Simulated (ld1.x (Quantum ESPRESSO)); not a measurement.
# Pseudopotential generation, with input and output: Br

Bromine (Br, Z = 35), core [Ar], reference valence 3d10 4s2 4p4 (an ion of charge +1), valence charge 17. Level asked for: PAW potential, LDA (PZ), scalar-relativistic, made with ld1.x (Quantum ESPRESSO) 7.5.

### Input file
```
 &input
   title='Br', zed=35., rel=1, dft='PZ', iswitch=3,
   config='[Ar] 3d10 4s2 4p4 4f-2',
   nld=4, rlderiv=1.55, eminld=-8.0, emaxld=5.0, deld=0.04
 /
 &inputp
   pseudotype=3, lpaw=.true., tm=.true., lloc=-1, rcloc=0.90,
   nlcc=.true., new_core_ps=.true., rcore=0.50,
   which_augfun='PSQ', rmatch_augfun_nc=.true.,
   file_pseudopw='Br.UPF', file_wfcaegen='ae.wfc', file_wfcncgen='nc.wfc', file_beta='beta', file_chi='chi', file_wfcusgen='us.wfc'
 /
8
4S  1  0   2.00   0.00  1.15  1.30  0.0
4S  1  0   0.00   1.40  1.15  1.30  0.0
4P  2  1   4.00   0.00  1.00  1.40  0.0
4P  2  1   0.00  -0.20  1.00  1.40  0.0
3D  3  2  10.00   0.00  0.55  0.60  0.0
3D  3  2   0.00  -5.15  0.55  0.60  0.0
4F  4  3  -2.00   0.30  0.85  1.20  0.0
4F  4  3  -2.00   1.85  0.85  1.20  0.0
 &test
   configts(1)='3d10 4s2 4p4'
 /
```

Hardware: 1 CPU thread, shared host.

Run as:
```bash
ld1.x < Br.in > Br.out
```

### Log
```
     Program LD1 v.7.5
     --------------------------- All-electron run ----------------------------

     Br
     scalar relativistic calculation

     atomic number is 35.00
     dft =PZ   lsd =0 sic =0 latt =0  beta=0.20 tr2=1.0E-14
     Exchange-correlation= PZ
                           (   1   1   0   0   0   0   0)
     mesh =1213 r(mesh) =  98.95369 a.u. xmin = -7.00 dx = 0.01250
     1 Ry =  13.60569312 eV, c = 137.03599908

     n l     nl                  e(Ry)          e(Ha)          e(eV)
     1 0     1S 1( 2.00)      -978.0704      -489.0352    -13307.3255
     2 0     2S 1( 2.00)      -128.0226       -64.0113     -1741.8367
     2 1     2P 1( 6.00)      -113.1261       -56.5631     -1539.1594
     3 0     3S 1( 2.00)       -18.2584        -9.1292      -248.4182
     3 1     3P 1( 6.00)       -13.5552        -6.7776      -184.4285
     3 2     3D 1(10.00)        -5.7477        -2.8738       -78.2008
     4 0     4S 1( 2.00)        -2.2485        -1.1242       -30.5919
     4 1     4P 1( 4.00)        -1.2962        -0.6481       -17.6356

     final scf error:  7.1E-15 reached in  26 iterations

     Etot =   -5205.292947 Ry,   -2602.646473 Ha,  -70821.618450 eV

     Ekin =    5316.176296 Ry,    2658.088148 Ha,   72330.263277 eV
     Encl =  -12531.463228 Ry,   -6265.731614 Ha, -170499.243064 eV
     Eh   =    2186.806736 Ry,    1093.403368 Ha,   29753.021376 eV
     Exc  =    -176.812752 Ry,     -88.406376 Ha,   -2405.660039 eV

     normalization and overlap integrals

     s(1S/1S) =  1.000000  <r> =   0.0428  <r2> =    0.0025  r(max) =   0.0279
     s(2S/2S) =  1.000000  <r> =   0.1898  <r2> =    0.0425  r(max) =   0.1604
     s(2P/2P) =  1.000000  <r> =   0.1656  <r2> =    0.0336  r(max) =   0.1280
     s(3S/3S) =  1.000000  <r> =   0.5525  <r2> =    0.3513  r(max) =   0.4817
     s(3P/3P) =  1.000000  <r> =   0.5648  <r2> =    0.3740  r(max) =   0.4817
     s(3D/3D) =  1.000000  <r> =   0.5903  <r2> =    0.4324  r(max) =   0.4305
     s(4S/4S) =  1.000000  <r> =   1.6296  <r2> =    3.0338  r(max) =   1.3940
     s(4P/4P) =  1.000000  <r> =   1.9582  <r2> =    4.4440  r(max) =   1.6196

     ------------------------ End of All-electron run ------------------------

     --------------------- Generating PAW atomic setup --------------------

      Generating local potential from pseudized AE potential:
      Matching radius rcloc =   0.9000

      Local pseudo, rcloc= 0.900 Estimated cut-off energy=    29.86 Ry

      Computing core charge for nlcc:

       r > 0.50 : true rho core
      Core charge pseudized with two Bessel functions
      Integrated core pseudo-charge :   9.37
      Wfc-us  4S rcutus= 1.310  Estimated cut-off energy=    25.16 Ry
      Wfc-us  4S rcutus= 1.310  Estimated cut-off energy=    30.55 Ry
      Wfc-us  4P rcutus= 1.411  Estimated cut-off energy=    36.42 Ry
      Wfc-us  4P rcutus= 1.411  Estimated cut-off energy=    37.88 Ry
      Wfc-us  3D rcutus= 0.603  Estimated cut-off energy=   312.84 Ry
      Wfc-us  3D rcutus= 0.603  Estimated cut-off energy=   314.84 Ry
      l=   2 integral=    0.000003168 r(ikk)     0.958056945

 %%%%%%%%%%%%%%%%%%%%%%%%%%%%%%%%%%%%%%%%%%%%%%%%%%%%%%%%%%%%%%%%%%%%%%%%%%%%%%
     Error in routine compute_chi (1):
     chi too large beyond r_c
 %%%%%%%%%%%%%%%%%%%%%%%%%%%%%%%%%%%%%%%%%%%%%%%%%%%%%%%%%%%%%%%%%%%%%%%%%%%%%%

     stopping ...
```

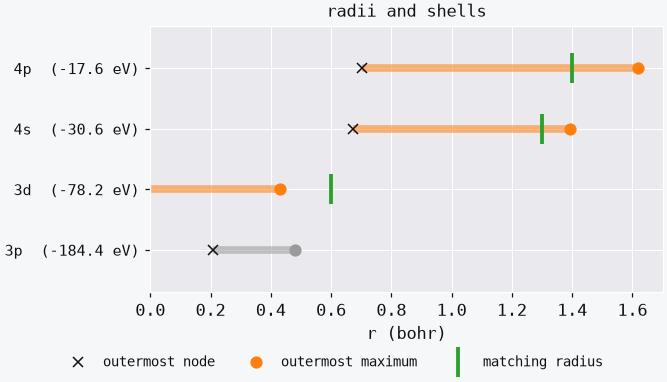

*Outer shells of the all-electron reference atom: each bar runs from the outermost node (or the nucleus) to the outermost maximum of u(r); the tick is the radius chosen for the pseudo-wave. Shells without a tick have no pseudo-wave of their own. Levels, nodes and maxima are from ld1.x, scalar-relativistic.*

- Radii against the shells: 3d: 0.60 bohr, outside the maximum; 4s: 1.30 bohr, between node and maximum; 4p: 1.40 bohr, between node and maximum.

### Outcome

- outcome: ended with an error

### What went wrong

The generator stopped with the message “compute_chi: chi too large beyond r_c”. In words: the function χ = (ε − T − V_loc)φ does not vanish beyond the cutoff radius.

Cost: the calculation behind this lasted 0.07 s of wall time on one thread (processor not recorded).
